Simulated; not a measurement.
## Electronic structure of H₅NO₂Si (SMILES N[SiH](O)O) in real space

Input

```
crystal:
  periodic: [false, false, false]
  atoms:
    - { symbol: "N", position_ang: [-1.1541, 0.1419, -0.0451] }
    - { symbol: Si, position_ang: [0.4677, 0.2768, -0.113] }
    - { symbol: O, position_ang: [0.8626, -0.8913, -1.1856] }
    - { symbol: O, position_ang: [0.9805, -0.1227, 1.4069] }
    - { symbol: H, position_ang: [-1.555, 1.048, 0.318] }
    - { symbol: H, position_ang: [-1.5356, 0.1904, -1.0197] }
    - { symbol: H, position_ang: [0.9103, 1.6311, -0.515] }
    - { symbol: H, position_ang: [0.9118, -1.7727, -0.815] }
    - { symbol: H, position_ang: [0.2003, -0.5478, 1.9513] }
basis:
  gaussian: { orbitals: def2-SVP }
hamiltonian:
  xc: pbe
  dispersion: d4
relax:
  f_tol: 0.015
  max_steps: 40
output:
  orbitals: {}
```

Command:

```sh
dft run input.yaml --threads 1 --pin off --max-ram 2048MiB --backend cpu --events-out ev --progress --plain --runs-dir out
```

The fields are those of the relaxed geometry.

The calculation used RKS PBE-D4/def2-SVP.

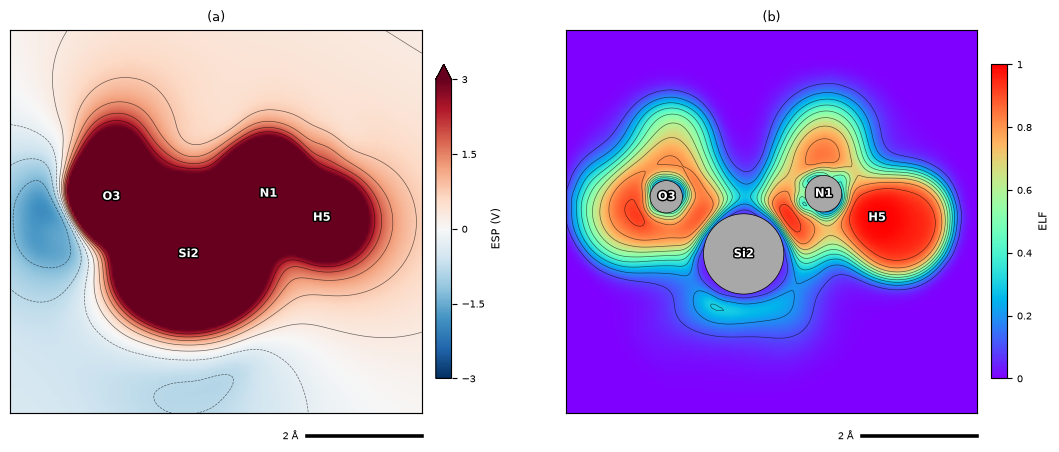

Figure 1. (a) electrostatic potential; (b) ELF on the plane of atoms N1, Si2 and O3. Grey discs cover the atomic cores in the ELF map.

### What do the fields say about this system?

The section cuts through N, Si, O and H sites. Si–O (1.68 Å): the ELF peaks at about 0.90 between the atoms (a polar covalent bond). Si–N (1.74 Å): the ELF peaks at about 0.95 between the atoms; a shared but strongly polarised pair. N–H (1.02 Å): the ELF climbs to about 1 towards the hydrogen, as it does in any bond to H (an ordinary covalent bond to hydrogen). The ELF also peaks beside O3, away from the bonds: lone-pair regions. In this plane, outside the dense part of the molecule, the potential is most negative (−1.9 V) near O3 and O4.

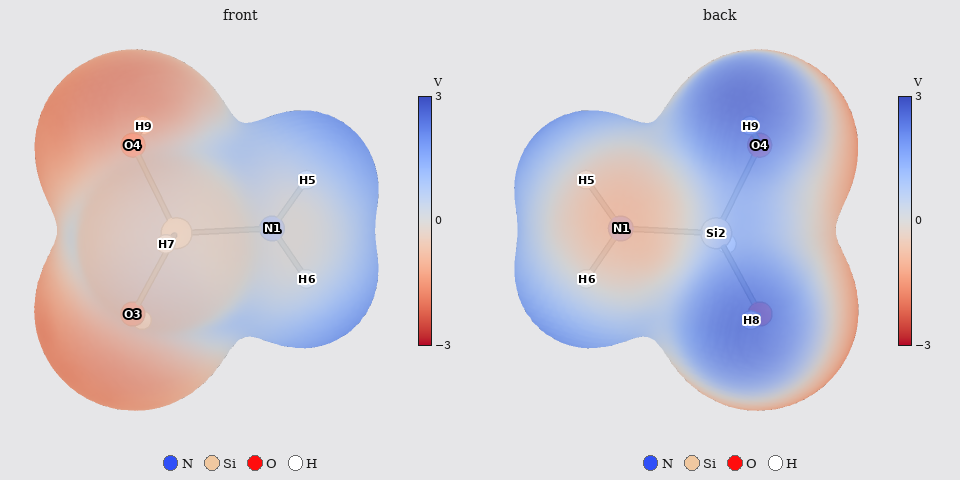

Figure 2. The electrostatic potential painted on the density surface at 0.002 e/bohr³, seen from the front and from behind; the colour scale runs from red (negative) to blue (positive).

### Where is the surface potential most negative and most positive?

The most negative region (about −1.7 V, or −39 kcal/mol for a unit charge) lies over O3 and O4, the most positive (about +2.3 V, or +53 kcal/mol for a unit charge) over H8 and H9.

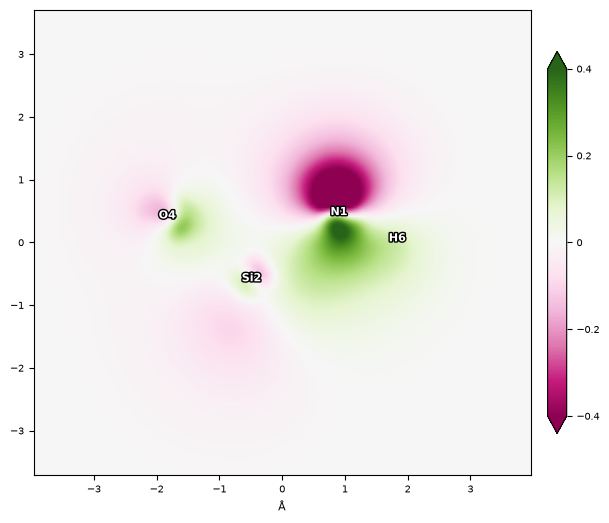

Figure 3. The HOMO on the plane of atoms N1, Si2 and O4 (values in Å⁻³ᐟ²; the overall sign is arbitrary).

### Describe this orbital and give its energy.

Its weight (Hirshfeld) is mainly on N1 (about 70 %); largely a lone pair of N1. Its energy is −6.00 eV.

Run time: the PBE-D4/def2-SVP relaxation behind this (9 atoms in its input) took 35 s (wall time) on one thread of AMD EPYC 7R43 (Zen 3), with a peak memory of 0.14 GiB. The host was shared with other jobs. The program was a development build.
